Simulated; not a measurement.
Run report: TiH3OF3, molecular dynamics (part 1 of 3)

- system: TiH3OF3
- method: RKS PBE-D4/def2-SVP

It belongs to a series of runs on one base structure; here: dynamics from the highest image of the converged band. Figures and captions count atoms from 1; the log counts them from 0 in places.

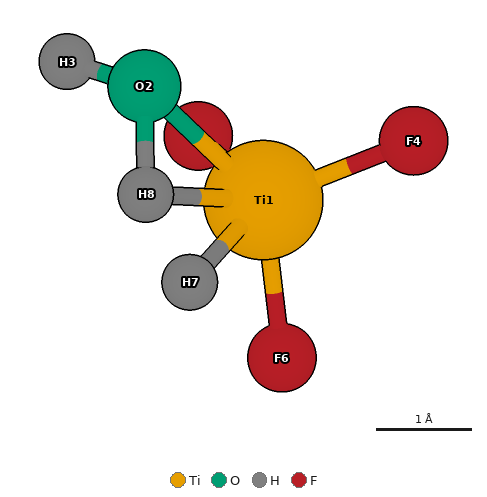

Figure 1. The starting structure (ball-and-stick view, seen at a tilt; atoms are numbered from 1 in the order of the input). Sticks mark near contacts. Bond lengths as drawn: F–Ti 1.74 to 1.76 Å, H–O 0.98 to 1.23 Å, H–Ti 1.94 to 1.98 Å and O–Ti 2.04 Å.

Input:
```yaml
crystal:
  periodic: [false, false, false]
  atoms:
    - { symbol: Ti, position_ang: [0.125826, -0.208592, 0.002018] }
    - { symbol: O, position_ang: [0.395555, -0.07278, 2.015557] }
    - { symbol: H, position_ang: [-0.409535, 0.170046, 2.515949] }
    - { symbol: F, position_ang: [1.547814, 0.538543, -0.662275] }
    - { symbol: F, position_ang: [-1.221797, 0.907178, 0.151832] }
    - { symbol: F, position_ang: [-0.5352, -1.266403, -1.229602] }
    - { symbol: H, position_ang: [0.553617, -1.896308, 0.848801] }
    - { symbol: H, position_ang: [0.476722, -1.247983, 1.650622] }
basis:
  gaussian: { orbitals: def2-SVP }
hamiltonian:
  xc: pbe
  dispersion: d4
md:
  timestep: 0.5
  n_steps: 200
  ensemble: nve
  temperature: 100.0
  initial_velocities: maxwell_boltzmann
  seed: 8066
```

Run as:
```bash
dft run input.yaml --threads 2 --pin off --max-ram 3072MiB --backend cpu --events-out ev --progress --plain --runs-dir out
```

What the program printed:
```
Engine: dft, aarch64-unknown-linux-gnu
Functional definition: PBE
  parameter kappa = 0.804
  parameter beta = 0.06672455060314922
  exchange = pbe_x(kappa = kappa, mu = beta*pi^2/3)
  correlation = pbe_c(beta = beta)
1141 factors; their error is unknown
mean field evaluation 1: about -33330.3653 eV, gradient 7.9e1 eV
mean field evaluation 2: about -32922.7554 eV, gradient 4.4e2 eV
mean field evaluation 4: about -33336.8203 eV, gradient 4.4e1 eV
mean field evaluation 8: about -33340.7859 eV, gradient 6.7e-1 eV
mean field evaluation 16: about -33340.7471 eV, gradient 1.0e-3 eV
mean field -33340.74708038 eV, -1225.2498560340 hartree, gradient 1.0e-5 eV, S^2 0.000000; 0 other end points of the search recorded, 0 dependent functions left out
the calculation of the forces begins
reference -33340.74718155 eV, -1225.2498597520 hartree; 30, 30 occupied and 72, 72 virtual orbitals, 1141 factors
md step     0: t =     0.00 fs  T =   100.0 K  F+E_penalty+E_count = -33340.87607887 eV  E_kin = 0.077556 eV  conserved = -33340.79852287 eV  (32 SCF iters)
these checks for a lower state are left out or cut short: starts, cluster_reference, orbital_swaps, neighbouring_geometries, increment
1141 factors; their error is unknown
mean field -33340.74600998 eV, -1225.2498166973 hartree, gradient 1.0e-5 eV, S^2 0.000000; 0 other end points of the search recorded, 0 dependent functions left out
the calculation of the forces begins
reference -33340.74611123 eV, -1225.2498204184 hartree; 30, 30 occupied and 72, 72 virtual orbitals, 1141 factors
md step     1: t =     0.50 fs  T =    98.5 K  F+E_penalty+E_count = -33340.87491102 eV  E_kin = 0.076417 eV  conserved = -33340.79849376 eV  (34 SCF iters)
[... from here on the SCF iterations and repeated set-up lines of each step are left out, up to the last step ...]
md step     2: t =     1.00 fs  T =    95.0 K  F+E_penalty+E_count = -33340.87213332 eV  E_kin = 0.073709 eV  conserved = -33340.79842422 eV  (34 SCF iters)
md step     3: t =     1.50 fs  T =    90.9 K  F+E_penalty+E_count = -33340.86880828 eV  E_kin = 0.070461 eV  conserved = -33340.79834714 eV  (34 SCF iters)
md step     4: t =     2.00 fs  T =    87.4 K  F+E_penalty+E_count = -33340.86611124 eV  E_kin = 0.067809 eV  conserved = -33340.79830243 eV  (34 SCF iters)
md step     5: t =     2.50 fs  T =    85.6 K  F+E_penalty+E_count = -33340.86472635 eV  E_kin = 0.066413 eV  conserved = -33340.79831315 eV  (34 SCF iters)
md step     6: t =     3.00 fs  T =    85.3 K  F+E_penalty+E_count = -33340.86450360 eV  E_kin = 0.066135 eV  conserved = -33340.79836891 eV  (34 SCF iters)
md step     7: t =     3.50 fs  T =    85.3 K  F+E_penalty+E_count = -33340.86460186 eV  E_kin = 0.066166 eV  conserved = -33340.79843554 eV  (33 SCF iters)
md step     8: t =     4.00 fs  T =    84.5 K  F+E_penalty+E_count = -33340.86400794 eV  E_kin = 0.065532 eV  conserved = -33340.79847585 eV  (34 SCF iters)
md step     9: t =     4.50 fs  T =    82.0 K  F+E_penalty+E_count = -33340.86210403 eV  E_kin = 0.063633 eV  conserved = -33340.79847072 eV  (34 SCF iters)
md step    10: t =     5.00 fs  T =    78.1 K  F+E_penalty+E_count = -33340.85896888 eV  E_kin = 0.060544 eV  conserved = -33340.79842519 eV  (34 SCF iters)
md step    11: t =     5.50 fs  T =    73.4 K  F+E_penalty+E_count = -33340.85531021 eV  E_kin = 0.056949 eV  conserved = -33340.79836117 eV  (34 SCF iters)
md step    12: t =     6.00 fs  T =    69.4 K  F+E_penalty+E_count = -33340.85213015 eV  E_kin = 0.053825 eV  conserved = -33340.79830517 eV  (34 SCF iters)
md step    13: t =     6.50 fs  T =    67.1 K  F+E_penalty+E_count = -33340.85031005 eV  E_kin = 0.052032 eV  conserved = -33340.79827795 eV  (34 SCF iters)
md step    14: t =     7.00 fs  T =    67.0 K  F+E_penalty+E_count = -33340.85027918 eV  E_kin = 0.051990 eV  conserved = -33340.79828953 eV  (34 SCF iters)
md step    15: t =     7.50 fs  T =    69.0 K  F+E_penalty+E_count = -33340.85186158 eV  E_kin = 0.053527 eV  conserved = -33340.79833493 eV  (34 SCF iters)
md step    16: t =     8.00 fs  T =    72.1 K  F+E_penalty+E_count = -33340.85434504 eV  E_kin = 0.055947 eV  conserved = -33340.79839787 eV  (34 SCF iters)
md step    17: t =     8.50 fs  T =    75.2 K  F+E_penalty+E_count = -33340.85674734 eV  E_kin = 0.058294 eV  conserved = -33340.79845301 eV  (34 SCF iters)
md step    18: t =     9.00 fs  T =    77.0 K  F+E_penalty+E_count = -33340.85821744 eV  E_kin = 0.059743 eV  conserved = -33340.79847479 eV  (32 SCF iters)
md step    19: t =     9.50 fs  T =    77.3 K  F+E_penalty+E_count = -33340.85843437 eV  E_kin = 0.059986 eV  conserved = -33340.79844800 eV  (34 SCF iters)
md step    20: t =    10.00 fs  T =    76.7 K  F+E_penalty+E_count = -33340.85782771 eV  E_kin = 0.059447 eV  conserved = -33340.79838055 eV  (34 SCF iters)
md step    21: t =    10.50 fs  T =    76.3 K  F+E_penalty+E_count = -33340.85745535 eV  E_kin = 0.059153 eV  conserved = -33340.79830194 eV  (34 SCF iters)
md step    22: t =    11.00 fs  T =    77.7 K  F+E_penalty+E_count = -33340.85853858 eV  E_kin = 0.060287 eV  conserved = -33340.79825167 eV  (34 SCF iters)
md step    23: t =    11.50 fs  T =    82.0 K  F+E_penalty+E_count = -33340.86185936 eV  E_kin = 0.063604 eV  conserved = -33340.79825563 eV  (33 SCF iters)
md step    24: t =    12.00 fs  T =    89.0 K  F+E_penalty+E_count = -33340.86736801 eV  E_kin = 0.069059 eV  conserved = -33340.79830930 eV  (33 SCF iters)
md step    25: t =    12.50 fs  T =    97.8 K  F+E_penalty+E_count = -33340.87424706 eV  E_kin = 0.075864 eV  conserved = -33340.79838277 eV  (34 SCF iters)
md step    26: t =    13.00 fs  T =   106.9 K  F+E_penalty+E_count = -33340.88137414 eV  E_kin = 0.082935 eV  conserved = -33340.79843895 eV  (34 SCF iters)
md step    27: t =    13.50 fs  T =   115.3 K  F+E_penalty+E_count = -33340.88788999 eV  E_kin = 0.089434 eV  conserved = -33340.79845564 eV  (34 SCF iters)
md step    28: t =    14.00 fs  T =   122.6 K  F+E_penalty+E_count = -33340.89355074 eV  E_kin = 0.095117 eV  conserved = -33340.79843338 eV  (34 SCF iters)
md step    29: t =    14.50 fs  T =   129.4 K  F+E_penalty+E_count = -33340.89873380 eV  E_kin = 0.100344 eV  conserved = -33340.79838986 eV  (34 SCF iters)
md step    30: t =    15.00 fs  T =   136.4 K  F+E_penalty+E_count = -33340.90417163 eV  E_kin = 0.105823 eV  conserved = -33340.79834838 eV  (34 SCF iters)
md step    31: t =    15.50 fs  T =   144.7 K  F+E_penalty+E_count = -33340.91058591 eV  E_kin = 0.112258 eV  conserved = -33340.79832783 eV  (34 SCF iters)
md step    32: t =    16.00 fs  T =   154.8 K  F+E_penalty+E_count = -33340.91838071 eV  E_kin = 0.120043 eV  conserved = -33340.79833736 eV  (34 SCF iters)
md step    33: t =    16.50 fs  T =   166.5 K  F+E_penalty+E_count = -33340.92748582 eV  E_kin = 0.129111 eV  conserved = -33340.79837514 eV  (34 SCF iters)
md step    34: t =    17.00 fs  T =   179.2 K  F+E_penalty+E_count = -33340.93737677 eV  E_kin = 0.138947 eV  conserved = -33340.79842979 eV  (34 SCF iters)
md step    35: t =    17.50 fs  T =   191.8 K  F+E_penalty+E_count = -33340.94725259 eV  E_kin = 0.148769 eV  conserved = -33340.79848325 eV  (34 SCF iters)
md step    36: t =    18.00 fs  T =   203.5 K  F+E_penalty+E_count = -33340.95632157 eV  E_kin = 0.157805 eV  conserved = -33340.79851612 eV  (34 SCF iters)
md step    37: t =    18.50 fs  T =   213.5 K  F+E_penalty+E_count = -33340.96410691 eV  E_kin = 0.165591 eV  conserved = -33340.79851542 eV  (31 SCF iters)
md step    38: t =    19.00 fs  T =   222.0 K  F+E_penalty+E_count = -33340.97064550 eV  E_kin = 0.172162 eV  conserved = -33340.79848343 eV  (34 SCF iters)
md step    39: t =    19.50 fs  T =   229.5 K  F+E_penalty+E_count = -33340.97644743 eV  E_kin = 0.178007 eV  conserved = -33340.79844093 eV  (34 SCF iters)
md step    40: t =    20.00 fs  T =   236.9 K  F+E_penalty+E_count = -33340.98217610 eV  E_kin = 0.183758 eV  conserved = -33340.79841793 eV  (34 SCF iters)
md step    41: t =    20.50 fs  T =   244.7 K  F+E_penalty+E_count = -33340.98819440 eV  E_kin = 0.189760 eV  conserved = -33340.79843452 eV  (34 SCF iters)
md step    42: t =    21.00 fs  T =   252.4 K  F+E_penalty+E_count = -33340.99426832 eV  E_kin = 0.195784 eV  conserved = -33340.79848439 eV  (33 SCF iters)
md step    43: t =    21.50 fs  T =   259.3 K  F+E_penalty+E_count = -33340.99966273 eV  E_kin = 0.201125 eV  conserved = -33340.79853724 eV  (34 SCF iters)
md step    44: t =    22.00 fs  T =   264.4 K  F+E_penalty+E_count = -33341.00359251 eV  E_kin = 0.205033 eV  conserved = -33340.79855998 eV  (34 SCF iters, 3 dispersion substeps)
md step    45: t =    22.50 fs  T =   267.2 K  F+E_penalty+E_count = -33341.00573410 eV  E_kin = 0.207199 eV  conserved = -33340.79853537 eV  (34 SCF iters, 3 dispersion substeps)
md step    46: t =    23.00 fs  T =   268.2 K  F+E_penalty+E_count = -33341.00647867 eV  E_kin = 0.208007 eV  conserved = -33340.79847169 eV  (34 SCF iters, 3 dispersion substeps)
md step    47: t =    23.50 fs  T =   268.7 K  F+E_penalty+E_count = -33341.00680690 eV  E_kin = 0.208410 eV  conserved = -33340.79839690 eV  (33 SCF iters, 3 dispersion substeps)
md step    48: t =    24.00 fs  T =   270.2 K  F+E_penalty+E_count = -33341.00787999 eV  E_kin = 0.209540 eV  conserved = -33340.79834013 eV  (33 SCF iters, 3 dispersion substeps)
md step    49: t =    24.50 fs  T =   273.7 K  F+E_penalty+E_count = -33341.01057889 eV  E_kin = 0.212257 eV  conserved = -33340.79832223 eV  (34 SCF iters, 3 dispersion substeps)
md step    50: t =    25.00 fs  T =   279.6 K  F+E_penalty+E_count = -33341.01517792 eV  E_kin = 0.216830 eV  conserved = -33340.79834770 eV  (34 SCF iters, 3 dispersion substeps)
md step    51: t =    25.50 fs  T =   287.4 K  F+E_penalty+E_count = -33341.02126808 eV  E_kin = 0.222863 eV  conserved = -33340.79840476 eV  (34 SCF iters, 3 dispersion substeps)
md step    52: t =    26.00 fs  T =   295.9 K  F+E_penalty+E_count = -33341.02793818 eV  E_kin = 0.229467 eV  conserved = -33340.79847078 eV  (34 SCF iters, 3 dispersion substeps)
md step    53: t =    26.50 fs  T =   303.8 K  F+E_penalty+E_count = -33341.03413852 eV  E_kin = 0.235619 eV  conserved = -33340.79851950 eV  (34 SCF iters, 3 dispersion substeps)
md step    54: t =    27.00 fs  T =   310.2 K  F+E_penalty+E_count = -33341.03909824 eV  E_kin = 0.240569 eV  conserved = -33340.79852957 eV  (34 SCF iters, 3 dispersion substeps)
md step    55: t =    27.50 fs  T =   314.8 K  F+E_penalty+E_count = -33341.04264574 eV  E_kin = 0.244149 eV  conserved = -33340.79849631 eV  (34 SCF iters, 3 dispersion substeps)
md step    56: t =    28.00 fs  T =   318.3 K  F+E_penalty+E_count = -33341.04528668 eV  E_kin = 0.246853 eV  conserved = -33340.79843416 eV  (30 SCF iters, 3 dispersion substeps)
md step    57: t =    28.50 fs  T =   321.8 K  F+E_penalty+E_count = -33341.04797833 eV  E_kin = 0.249605 eV  conserved = -33340.79837376 eV  (34 SCF iters, 3 dispersion substeps)
md step    58: t =    29.00 fs  T =   326.6 K  F+E_penalty+E_count = -33341.05165090 eV  E_kin = 0.253301 eV  conserved = -33340.79835012 eV  (33 SCF iters, 3 dispersion substeps)
md step    59: t =    29.50 fs  T =   333.0 K  F+E_penalty+E_count = -33341.05667354 eV  E_kin = 0.258291 eV  conserved = -33340.79838232 eV  (34 SCF iters, 3 dispersion substeps)
md step    60: t =    30.00 fs  T =   340.5 K  F+E_penalty+E_count = -33341.06256495 eV  E_kin = 0.264105 eV  conserved = -33340.79845962 eV  (34 SCF iters, 3 dispersion substeps)
md step    61: t =    30.50 fs  T =   347.6 K  F+E_penalty+E_count = -33341.06816183 eV  E_kin = 0.269618 eV  conserved = -33340.79854359 eV  (34 SCF iters, 3 dispersion substeps)
md step    62: t =    31.00 fs  T =   352.8 K  F+E_penalty+E_count = -33341.07219665 eV  E_kin = 0.273605 eV  conserved = -33340.79859122 eV  (34 SCF iters, 3 dispersion substeps)
md step    63: t =    31.50 fs  T =   355.1 K  F+E_penalty+E_count = -33341.07395277 eV  E_kin = 0.275374 eV  conserved = -33340.79857904 eV  (34 SCF iters, 3 dispersion substeps)
md step    64: t =    32.00 fs  T =   354.7 K  F+E_penalty+E_count = -33341.07362588 eV  E_kin = 0.275112 eV  conserved = -33340.79851399 eV  (34 SCF iters, 3 dispersion substeps)
md step    65: t =    32.50 fs  T =   353.0 K  F+E_penalty+E_count = -33341.07222345 eV  E_kin = 0.273797 eV  conserved = -33340.79842626 eV  (34 SCF iters, 3 dispersion substeps)
md step    66: t =    33.00 fs  T =   351.7 K  F+E_penalty+E_count = -33341.07110487 eV  E_kin = 0.272752 eV  conserved = -33340.79835247 eV  (34 SCF iters, 3 dispersion substeps)
md step    67: t =    33.50 fs  T =   352.1 K  F+E_penalty+E_count = -33341.07141334 eV  E_kin = 0.273094 eV  conserved = -33340.79831964 eV  (34 SCF iters, 3 dispersion substeps)
md step    68: t =    34.00 fs  T =   355.0 K  F+E_penalty+E_count = -33341.07364221 eV  E_kin = 0.275304 eV  conserved = -33340.79833812 eV  (33 SCF iters, 3 dispersion substeps)
md step    69: t =    34.50 fs  T =   359.8 K  F+E_penalty+E_count = -33341.07747209 eV  E_kin = 0.279073 eV  conserved = -33340.79839905 eV  (34 SCF iters, 3 dispersion substeps)
md step    70: t =    35.00 fs  T =   365.5 K  F+E_penalty+E_count = -33341.08191209 eV  E_kin = 0.283434 eV  conserved = -33340.79847842 eV  (34 SCF iters, 3 dispersion substeps)
md step    71: t =    35.50 fs  T =   370.2 K  F+E_penalty+E_count = -33341.08568437 eV  E_kin = 0.287140 eV  conserved = -33340.79854465 eV  (34 SCF iters, 3 dispersion substeps)
md step    72: t =    36.00 fs  T =   372.8 K  F+E_penalty+E_count = -33341.08772766 eV  E_kin = 0.289159 eV  conserved = -33340.79856881 eV  (34 SCF iters, 3 dispersion substeps)
md step    73: t =    36.50 fs  T =   372.8 K  F+E_penalty+E_count = -33341.08765248 eV  E_kin = 0.289116 eV  conserved = -33340.79853650 eV  (33 SCF iters, 3 dispersion substeps)
md step    74: t =    37.00 fs  T =   370.7 K  F+E_penalty+E_count = -33341.08596219 eV  E_kin = 0.287506 eV  conserved = -33340.79845634 eV  (31 SCF iters, 3 dispersion substeps)
md step    75: t =    37.50 fs  T =   368.2 K  F+E_penalty+E_count = -33341.08389730 eV  E_kin = 0.285532 eV  conserved = -33340.79836516 eV  (33 SCF iters, 3 dispersion substeps)
md step    76: t =    38.00 fs  T =   366.9 K  F+E_penalty+E_count = -33341.08287172 eV  E_kin = 0.284560 eV  conserved = -33340.79831154 eV  (34 SCF iters, 3 dispersion substeps)
md step    77: t =    38.50 fs  T =   368.0 K  F+E_penalty+E_count = -33341.08372051 eV  E_kin = 0.285390 eV  conserved = -33340.79833082 eV  (33 SCF iters, 3 dispersion substeps)
md step    78: t =    39.00 fs  T =   371.0 K  F+E_penalty+E_count = -33341.08616497 eV  E_kin = 0.287746 eV  conserved = -33340.79841906 eV  (34 SCF iters, 3 dispersion substeps)
md step    79: t =    39.50 fs  T =   374.4 K  F+E_penalty+E_count = -33341.08887422 eV  E_kin = 0.290344 eV  conserved = -33340.79853054 eV  (34 SCF iters, 3 dispersion substeps)
md step    80: t =    40.00 fs  T =   375.9 K  F+E_penalty+E_count = -33341.09014447 eV  E_kin = 0.291536 eV  conserved = -33340.79860868 eV  (34 SCF iters, 3 dispersion substeps)
md step    81: t =    40.50 fs  T =   374.1 K  F+E_penalty+E_count = -33341.08877567 eV  E_kin = 0.290159 eV  conserved = -33340.79861645 eV  (34 SCF iters, 3 dispersion substeps)
md step    82: t =    41.00 fs  T =   368.9 K  F+E_penalty+E_count = -33341.08463788 eV  E_kin = 0.286082 eV  conserved = -33340.79855588 eV  (34 SCF iters, 3 dispersion substeps)
md step    83: t =    41.50 fs  T =   361.3 K  F+E_penalty+E_count = -33341.07865475 eV  E_kin = 0.280195 eV  conserved = -33340.79845962 eV  (34 SCF iters, 3 dispersion substeps)
md step    84: t =    42.00 fs  T =   353.2 K  F+E_penalty+E_count = -33341.07231238 eV  E_kin = 0.273942 eV  conserved = -33340.79837021 eV  (34 SCF iters, 3 dispersion substeps)
md step    85: t =    42.50 fs  T =   346.4 K  F+E_penalty+E_count = -33341.06699995 eV  E_kin = 0.268679 eV  conserved = -33340.79832144 eV  (34 SCF iters, 3 dispersion substeps)
md step    86: t =    43.00 fs  T =   341.9 K  F+E_penalty+E_count = -33341.06347600 eV  E_kin = 0.265148 eV  conserved = -33340.79832846 eV  (34 SCF iters, 3 dispersion substeps)
md step    87: t =    43.50 fs  T =   339.4 K  F+E_penalty+E_count = -33341.06162894 eV  E_kin = 0.263245 eV  conserved = -33340.79838403 eV  (34 SCF iters, 3 dispersion substeps)
md step    88: t =    44.00 fs  T =   338.0 K  F+E_penalty+E_count = -33341.06057990 eV  E_kin = 0.262115 eV  conserved = -33340.79846450 eV  (34 SCF iters, 3 dispersion substeps)
md step    89: t =    44.50 fs  T =   335.9 K  F+E_penalty+E_count = -33341.05906633 eV  E_kin = 0.260531 eV  conserved = -33340.79853531 eV  (34 SCF iters, 3 dispersion substeps)
md step    90: t =    45.00 fs  T =   331.9 K  F+E_penalty+E_count = -33341.05599237 eV  E_kin = 0.257430 eV  conserved = -33340.79856271 eV  (34 SCF iters, 3 dispersion substeps)
```

Cost: the PBE-D4/def2-SVP dynamics run behind this (8 atoms in its input) took 7.3 min of wall time on 2 threads of Arm Neoverse V1, with a peak memory of 0.14 GiB. The host was shared, so the time is rough. The program was a development build.
